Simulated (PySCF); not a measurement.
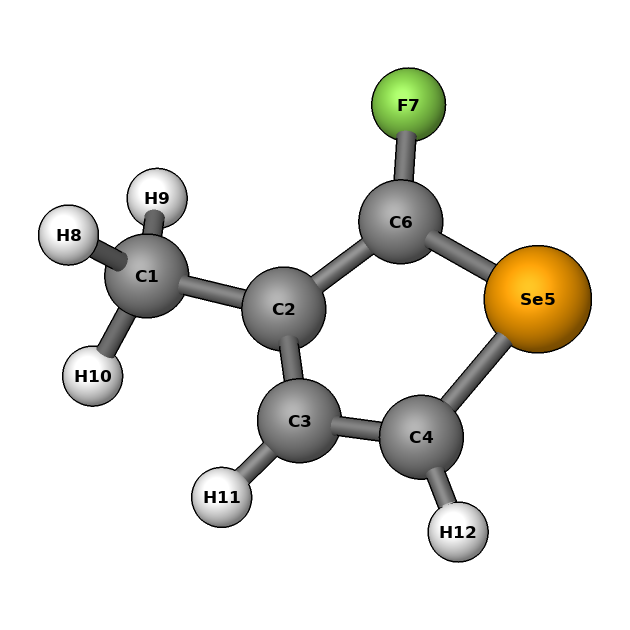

Geometry: a distorted geometry made from a computed GFN2-xTB structure, not a minimum. Method: GIAO PBE0/pcSseg-1 NMR shielding, non-relativistic, gas phase (PySCF 2.14.0). Principal shieldings σ11 ≤ σ22 ≤ σ33, span Ω = σ33 − σ11, skew κ = 3(σiso − σ22)/Ω.

Give the shielding tensors of the C atoms.

```
atom    σ11    σ22    σ33   σiso      Ω      κ
  C1  139.3  153.3  170.6  154.4   31.4   0.11
  C2  −17.6   40.9  137.3   53.5  154.9   0.24
  C3  −33.6   38.9  149.5   51.6  183.1   0.21
  C4  −28.6   89.1  146.0   68.8  174.6  −0.35
  C6  −69.3   17.8   47.9   −1.2  117.2  −0.49
```

Shieldings and span in ppm.

The PBE0/pcSseg-1 NMR shielding run behind this (12 atoms in its input) needed 21 s (wall time) on one thread of Arm Neoverse V1, with a peak memory of 0.7 GiB. The host was shared, so the time is rough.
